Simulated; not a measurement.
# ZrSe2 (1T monolayer): band gap by G0W0 on PBEsol

How far does one-shot GW move the PBEsol gap of ZrSe2 (1T monolayer)?

Calculated with an electronic-structure code; PBEsol, then G0W0 on it, plane waves, PAW.

## Step 1: Set-up

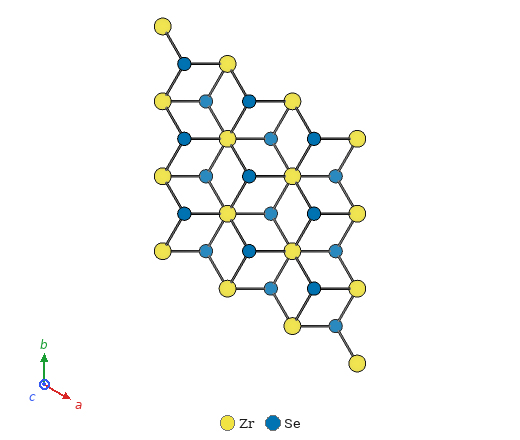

The starting structure, seen from above (zirconium yellow, selenium blue). 3×3×1 cells are drawn. Some periodic images of atoms are drawn too.

The cell holds 3 atoms: 1 Zr and 2 Se. Cell: a = 3.711 Å, b = 3.711 Å, c = 29.500 Å, α = 90.0°, β = 90.0°, γ = 120.0°. Vacuum lies along c.

The structure was relaxed with PBEsol-D3(BJ). The runs that relaxed it are not among those shown. The Coulomb interaction is cut off across the vacuum.

## Step 2: Bands along the symmetry lines

The cheap functional maps the bands first; the places of the edges decide which points the dearer methods must see.

This step: DFT, PBEsol, plane waves, PAW; PAW set soft_1.

Contents of input.yaml:

```yaml
crystal:
  lattice:
    - [3.7111983336, 0.0, 0.0]
    - [-1.8555991668, 3.2139920354, 0.0]
    - [0.0, 0.0, 29.5]
  atoms:
    - { symbol: Zr, position: [0.0, 0.0, 0.5] }
    - { symbol: Se, position: [0.3333333333, 0.6666666667, 0.55371567] }
    - { symbol: Se, position: [0.6666666667, 0.3333333333, 0.44628433] }
  periodic: [true, true, false]
kpoints:
  mp_grid: { grid: [6, 6, 1] }
  band_path:
    path:
      - [0, 0, 0]
      - [0.5, 0, 0]
      - [0.3333333333333, 0.3333333333333, 0]
      - [0, 0, 0]
    npoints: 10
hamiltonian:
  xc: pbesol
  pseudopotentials: { kind: paw, paw: { folder: soft_1 }, xc_functional: pbe }
scf:
  occupations: { method: fermi_dirac, width: 0.02 }
  n_extra_bands: 5
output:
  eigenvalues: true
  write_density: true
  write_potential: true
  elf: true
  volumetric_format: npy
```

On the command line:

```bash
dft run input.yaml --threads 8 --pin off --max-ram 17510MiB --backend cpu --events-out ev --progress --plain --runs-dir out
```

Numbers of over 12 decimals in the logs are rounded to 6 here.

Output:

```text
scf.n_extra_bands = 5 over 22 filled bands (N_el = 44.0): the run solves 27 bands
Engine: dft, aarch64-unknown-linux-gnu
Pseudopotentials: kind: paw
Pseudopotential: Zr, paw, valence charge 12, recommended cutoff 420 eV (normal), soft_1/Zr.paw
Pseudopotential: Se, paw, valence charge 16, recommended cutoff 420 eV (normal), soft_1/Se.paw
Functional definition: PBEsol
  exchange = pbesol_x
  correlation = pbesol_c
Crystal: 3 atoms, lattice volume = 351.869 Å³
Basis set: ecut = 420 eV, 6867 PW (Γ)
Bands: 27, of which v1, the nominal top of the filled ones, is band 22 counted from 1 (21 counted from 0)
Symmetry: 12 space group operations
Space group: P-3m1 (ITA 164), of the structure as read, at distance tolerance 7.1e-5 Å
k-points: 7 of 36
Non-local potential: Zr, projectors of the file, l = 0: 3, l = 1: 2, l = 2: 2, l = 3: 1
Non-local potential: Se, projectors of the file, l = 0: 2, l = 1: 2, l = 2: 3, l = 3: 1
PAW form: soft (Blöchl's): semilocal exchange-correlation on the pseudo side does not see the compensation charge
PAW frozen core: Zr, regenerated for the run's functional, and the local potential with it (the file was generated under x = pbe(κ = 0.804, μ = 0.219515), c = pbe(β = 0.066725))
PAW frozen core: Se, regenerated for the run's functional, and the local potential with it (the file was generated under x = pbe(κ = 0.804, μ = 0.219515), c = pbe(β = 0.066725))
PAW one-centre angular grid: Zr, 590 points (default); XC on 64 Gauss nodes
PAW one-centre angular grid: Se, 590 points (default); XC on 64 Gauss nodes
Initial density: superposition of atomic densities (neutral atoms: chi_scale 0, normalization atom)
Initial wavefunctions: pseudopotential atomic-orbital guess
Functional: x = pbesol(κ = 0.804, μ = 0.123457), c = pbesol(β = 0.046)
SCF iter   1: F=—  HF=-14981.542921 eV  |F-HF|=—  |Δ(HF+E_count)|=         —  Δρ=1.72e-2  dr2=1.60e0  ethr=3.10e-3  ⟨swp⟩=14.3  Hψ=1232  notcnv=0
preconditioner: auto → Resta (q_TF=auto, 1.929 Å⁻¹)  ε∞=1.9  [insulator: Δε(μ)=0.795 eV  Ē_g=8.465 eV  σ=0.020 eV  W_gap=1.00  n_scr=18 (ndim 8)  ℏωp=7.9 eV  f_vac=0.760  D(μ)=0.00/eV (n_scr^D=0)  ε∞_Penn≈1.9  vacuum switching on, ρ_ref=5.2e-3 e/Å³]
SCF iter   2: F=—  HF=-14981.059942 eV  |F-HF|=—  |Δ(HF+E_count)|=   4.83e-1  Δρ=6.85e-3  dr2=2.03e-1  ethr=3.10e-3  ⟨swp⟩=3.9  Hψ=409  notcnv=0  defer=6
SCF iter   3: F=—  HF=-14981.038912 eV  |F-HF|=—  |Δ(HF+E_count)|=   2.10e-2  Δρ=3.96e-3  dr2=1.12e-1  ethr=4.62e-4  ⟨swp⟩=3.6  Hψ=377  notcnv=0  defer=6
SCF iter   4: F=—  HF=-14981.023453 eV  |F-HF|=—  |Δ(HF+E_count)|=   1.55e-2  Δρ=1.64e-3  dr2=1.04e-2  ethr=2.54e-4  ⟨swp⟩=3.4  Hψ=292  notcnv=0  defer=6
SCF iter   5: F=—  HF=-14981.023325 eV  |F-HF|=—  |Δ(HF+E_count)|=   1.29e-4  Δρ=3.46e-4  dr2=3.52e-4  ethr=2.36e-5  ⟨swp⟩=3.3  Hψ=347  notcnv=0  defer=6
SCF iter   6: F=—  HF=-14981.023496 eV  |F-HF|=—  |Δ(HF+E_count)|=   1.72e-4  Δρ=1.18e-4  dr2=3.04e-5  ethr=7.99e-7  ⟨swp⟩=3.1  Hψ=394  notcnv=0  defer=6
SCF iter   7: F=—  HF=-14981.023511 eV  |F-HF|=—  |Δ(HF+E_count)|=   1.44e-5  Δρ=2.37e-5  dr2=3.59e-6  ethr=6.90e-8  ⟨swp⟩=2.9  Hψ=310  notcnv=0  defer=6
SCF iter   8: F=—  HF=-14981.023511 eV  |F-HF|=—  |Δ(HF+E_count)|=   1.01e-7  Δρ=9.32e-6  dr2=2.26e-7  ethr=8.16e-9  ⟨swp⟩=2.9  Hψ=273  notcnv=0  defer=6
SCF iter   9: F=-14981.023511 eV  HF=-14981.023511 eV  |F-HF|=1.38e-9  |Δ(HF+E_count)|=   7.23e-8  Δρ=2.16e-6  dr2=7.15e-9  ethr=2.27e-10  ⟨swp⟩=12.7  Hψ=684  notcnv=0
SCF 1 converged in 9 iterations: F = -14981.023511 eV  dr2 = 7.15e-9
  greatest PAW one-centre occupation: 1.000 electrons in one spin orbital (limit 2), on the Se atom at site 2 (counted from 0), in its partial waves of l = 2
NSCF: frozen V_eff on 31 k-points
WARN: The output density's exchange-correlation potential varies sharply where the density is thin. Do not read a vacuum level from v_tot or v_xc, or from such a field of the output density. On a cell that repeats whose density bears no net charge and no dipole along the vacuum's axis use v_es (v_loc + v_h of the components); under efield.dipole_correction with no amplitude use v_es + v_field, which holds any externa [...]
SCF converged after 9 iterations
Free energy (F): -14981.023511 eV
Harris-Foulkes:  -14981.023511 eV  (|F-HF|=1.38e-9)
Internal energy: -14981.023409 eV  (E = F + TS)
E sigma→0 (E₀):  -14981.023460 eV
Entropy (-TS):   -0.000102 eV (-0.034 meV/atom)
Fermi energy:    -5.341571 eV
--- Per-component energies (eV) ---
  E_band       = -1523.078001
  E_kinetic    = 538.670511
  E_local      = -90038.132825  (includes V_loc(G=0)·N_el)
  E_nonlocal   = -631.264129
  E_hartree    = 44722.434160
  E_xc         = -323.628644
  E_vxc        = -364.011356  (∫ρ·V_xc dr)
  E_paw        = -7081.915537  (= ΣΔE_a)
  E_vpaw       = -473.205454  (= ΣTr[D̂ρ^β])
  E_aug_tail   = -0.000769  (compensation charges beyond the density's cutoff)
  E_ewald      = 37830.631199
  E_core_change = 2.182625  (= ΣΔE_core)
  E_smearing   = -0.000102  (= −TS)
  E_closure    = -0.000000  (closes the sum)
  Σ components = -14981.023511   (vs F -14981.023511, Δ=0.00e0)
--- Band table (eV; the first three rows and the last of 7) ---
  k-point 0: bands = [... 18 lower, -8.0686, -6.8202, -5.4556, -5.4556, -4.4337, -4.4337, -3.9203, -0.9445, ... 1 higher]
  k-point 1: bands = [... 18 lower, -7.9491, -7.2053, -6.3376, -6.1916, -4.5154, -3.6166, -3.3779, -1.8471, ... 1 higher]
  k-point 2: bands = [... 18 lower, -8.4023, -7.9381, -6.7974, -6.5871, -5.0212, -2.9926, -2.7630, -1.1121, ... 1 higher]
  k-point 6: bands = [... 18 lower, -9.1310, -7.7740, -7.7740, -7.6357, -3.5866, -3.0686, -3.0686, -0.9549, ... 1 higher]
```

Wall time 2.1 s (8 threads of Arm Neoverse V1, shared host); peak memory 0.7 GiB.

This step gave:

* filled bands: 22
* gap: 0.2362 eV
* valence top at: Γ
* conduction bottom at: M
* least direct gap: 1.022 eV
* cell height: 29.5 Å
* thickness between outer atoms: 3.169 Å
* ionisation potential (top face): 5.456 eV
* electron affinity (top face): 5.219 eV

The gap is indirect, with the least direct gap 0.79 eV higher.

Electronic bands along the path, in eV, zero at the top of the highest nominally filled band:

```tsv
point	band 19	band 20	band 21	band 22	band 23	band 24	band 25	band 26
Γ	-2.61	-1.36	0.00	0.00	1.02	1.02	1.54	4.51
M	-2.82	-2.60	-1.67	-1.10	0.24	2.68	3.10	4.87
K	-3.68	-2.32	-2.32	-2.18	1.87	2.39	2.39	4.50
Γ	-2.61	-1.36	0.00	0.00	1.02	1.02	1.54	4.51
```

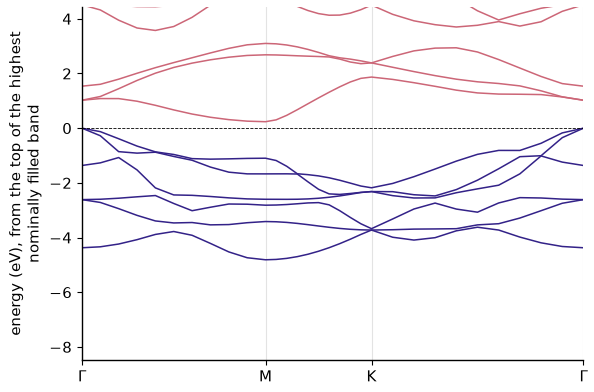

Electronic bands along the path; lines of filled and empty bands in two colours.

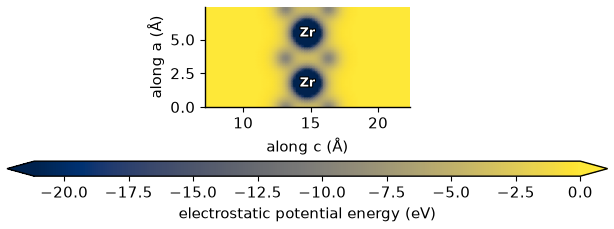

Electrostatic potential energy in the ca plane at fractional y = 0.000, with atoms of Zr within 0.2 Å of it. With pseudopotentials it is smooth inside the atoms' cores, unlike the true potential. The map starts off the cell's origin, so that atoms lie inside it. The far vacuum is left out of the map.

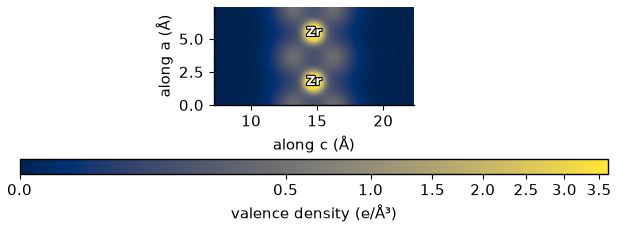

Valence density in the ca plane at fractional y = 0.000, with atoms of Zr within 0.2 Å of it. It is the smooth field of the valence electrons, not physical close to the nuclei. The map starts off the cell's origin, so that atoms lie inside it. The colour scale is stretched toward low values. The far vacuum is left out of the map.

## Step 3: One-shot GW

G0W0 replaces the xc potential by the self-energy, built once from these orbitals. Only a window of levels is corrected, while the sums run over the empty bands that the input names. This step takes PAW set soft_1 files.

This step: G0W0 on PBEsol, plane waves, PAW; PAW set soft_1.

input.yaml, the sections that differ from step 2:

```yaml
kpoints:
  mp_grid: { grid: [6, 6, 1] }
scf:
  occupations: { method: fixed }
  convergence: { dr2_threshold: 1.0e-10 }
gw:
  n_empty_bands: 518
  ecut_chi: 75.0
  qp_bands: [v2, c2]
  qp_kpoints: band_edges
  screening: { model: contour_deformation }
# crystal, hamiltonian: as in step 2
# output: removed
```

Output:

```text
[...]
Crystal: 3 atoms, lattice volume = 351.869 Å³
Basis set: ecut = 420 eV, 6867 PW (Γ)
Bands: 27, of which v1, the nominal top of the filled ones, is band 22 counted from 1 (21 counted from 0)
Symmetry: 12 space group operations
[...]
k-points: 7 of 36
[...]
SCF iter   1: F=—  HF=-14981.545618 eV  |F-HF|=—  |Δ(HF+E_count)|=         —  Δρ=1.72e-2  dr2=1.60e0  ethr=3.10e-3  ⟨swp⟩=6.7  Hψ=820  notcnv=0  defer=20
[...]
SCF iter  11: F=-14981.023496 eV  HF=-14981.023496 eV  |F-HF|=5.46e-11  |Δ(HF+E_count)|=  8.73e-11  Δρ=7.09e-8  dr2=1.95e-11  ethr=1.00e-12  ⟨swp⟩=16.3  Hψ=941  notcnv=0
SCF 1 converged in 11 iterations: F = -14981.023496 eV  dr2 = 1.95e-11
[...]
NSCF: frozen V_eff on 7 k-points
G₀W₀ screening: q 1/7
[... further progress lines ...]
SCF converged after 11 iterations
Free energy (F): -14981.023496 eV
[...]
Internal energy: -14981.023496 eV  (E = F + TS)
E sigma→0 (E₀):  -14981.023496 eV
Fermi energy:    -5.455421 eV
[...]
--- Band table (eV; the first three rows and the last of 7) ---
  k-point 0: bands = [... 18 lower, -8.0686, -6.8200, -5.4554, -5.4554, -4.4337, -4.4337, -3.9203, -0.9444, ... 1 higher]
  k-point 1: bands = [... 18 lower, -7.9490, -7.2052, -6.3375, -6.1915, -4.5154, -3.6166, -3.3779, -1.8471, ... 1 higher]
  k-point 2: bands = [... 18 lower, -8.4022, -7.9380, -6.7973, -6.5869, -5.0212, -2.9926, -2.7630, -1.1121, ... 1 higher]
  k-point 6: bands = [... 18 lower, -9.1309, -7.7739, -7.7739, -7.6355, -3.5867, -3.0686, -3.0686, -0.9549, ... 1 higher]
--- G₀W₀: contour deformation, 8 samples at zero and on the imaginary axis and 2 off it, 36 q-points, 518 empty bands' worth ---
  eigenvalues of the whole cell's RPA ε∞ on this k-mesh (on a slab, of 1 + 4πα/V) = 1.1708, 6.7983, 6.7983; static W/v taken at q = 0 is 0.363911
  bands read: the sum over 540 bands ends inside a degenerate multiplet in 1 slot, whose members it reads at an even weight; the widest, k=0: bands 540 to 541 (counted from 1) at 1/2 each
  gw.qp_kpoints: band_edges: 6 of 7 stored k-points solved, in 1 pass; an edge of the gap read off the rows below is read off those points alone
    valence top: of the k-points left out ik 6 came nearest to being solved in a further pass, in band 22 (counted from 1, as in the quasiparticle table): it holds the edge there only if its correction is more favourable than any solved in that band by at least 2.141 eV; those differ by 0.129 eV
    conduction bottom: of the k-points left out ik 6 came nearest to being solved in a further pass, in band 23 (counted from 1, as in the quasiparticle table): it holds the edge there only if its correction is more favourable than any solved in that band by at least 1.633 eV; those differ by 0.114 eV
    ik  band        ε_KS         Σx   Σc(E_QP)       V_xc       Z   E_QP_lin       E_QP  E_QP is
     0    21     -5.4554   -17.4914     1.3612   -15.8684  0.6869    -5.7217    -5.7173  root
     0    22     -5.4554   -17.4914     1.3612   -15.8684  0.6869    -5.7217    -5.7173  root
     0    23     -4.4337   -10.6533    -4.8294   -16.1041  0.6707    -3.7742    -3.8124  root
     0    24     -4.4337   -10.6533    -4.8294   -16.1041  0.6707    -3.7742    -3.8124  root
     1    21     -6.3375   -16.8339     1.8964   -14.5795  0.6735    -6.7061    -6.6955  root
     1    22     -6.1915   -16.7885     1.1579   -15.4083  0.6778    -6.4171    -6.4138  root
     1    23     -4.5154   -10.3827    -4.5664   -15.5146  0.6724    -3.9203    -3.9498  root
     1    24     -3.6166   -11.2210    -4.8447   -16.6315  0.6570    -3.0189    -3.0508  root
     2    21     -6.7973   -17.1342     2.0786   -14.7143  0.6583    -7.1478    -7.1385  root
     2    22     -6.5869   -17.2068     1.6965   -15.2056  0.6725    -6.8990    -6.8917  root
     2    23     -5.0212   -10.0563    -4.1998   -14.7754  0.6800    -4.4793    -4.5019  root
     2    24     -2.9926   -10.9453    -5.6947   -17.2804  0.6459    -2.3099    -2.3523  root
     3    21     -7.1275   -17.0563     2.2468   -14.4249  0.6552    -7.5258    -7.5121  root
     3    22     -6.5542   -17.4717     1.9192   -15.2063  0.6738    -6.9096    -6.9004  root
     3    23     -5.2194   -10.2503    -4.0042   -14.7614  0.6810    -4.6925    -4.7125  root
     3    24     -2.7730   -11.1096    -6.1329   -17.9390  0.6337    -2.0293    -2.0766  root
     4    21     -7.3576   -16.8168     1.7482   -14.8337  0.6554    -7.5959    -7.5924  root
     4    22     -6.4126   -17.3214     1.9671   -15.0110  0.6702    -6.7653    -6.7559  root
     4    23     -4.1663   -10.1995    -4.9435   -15.7164  0.6605    -3.5640    -3.5929  root
     4    24     -3.7600   -10.5311    -4.4211   -15.4519  0.6644    -3.2392    -3.2603  root
     5    21     -7.6796   -17.0745     2.1667   -14.6118  0.6468    -7.9825    -7.9756  root
     5    22     -7.1009   -17.2338     2.2149   -14.6672  0.6548    -7.4633    -7.4525  root
     5    23     -4.2918   -10.4961    -4.4131   -15.4209  0.6686    -3.7553    -3.7800  root
     5    24     -3.1161   -10.5177    -5.4013   -16.5164  0.6481    -2.4840    -2.5185  root
```

It took 2.5 min on 8 threads; peak memory 5.3 GiB.

This step gave:

| Quantity | Value |
| --- | --- |
| bands summed | 540 |
| plane waves in the screening matrix | 539 |
| q-points in the mesh | 36 |
| G0W0 gap on the mesh | 1.005 eV |
| k of the valence top | 0, 0, 0 |
| k of the conduction bottom | 0, -0.5, 0 |
| starting gap on the mesh | 0.2360 eV |
| Z at the valence top | 0.6869 |
| Z at the conduction bottom | 0.6810 |
| least direct G0W0 gap on the computed points | 1.905 eV |

The gap on the mesh goes from 0.24 eV to 1.00 eV, a correction of +0.77 eV. Between the two edge states, bare exchange in place of the xc potential would open the gap by 6.13 eV, and correlation takes back 5.37 eV.

[end of part 1 of 2]

[Paths, hosts, dates, memory and timing lines, banners, echoed tables and standing remarks are left out of the program output.]

[Logs are printed without paths, hosts, clocks, repeated set-up lines and the standing remarks that a program may print on its own settings, such as how far it seeks lower states.]

[Runs of the session that timed out or met a known fault of the program may be left out.]

[Cells called generated may have been cut or substituted from an entry of the Crystallography Open Database or the Materials Project.]

[Hosts, paths, dates, database ids (printed as entryN), source tags and the programs' standing remarks are cut or masked in the printed files.]
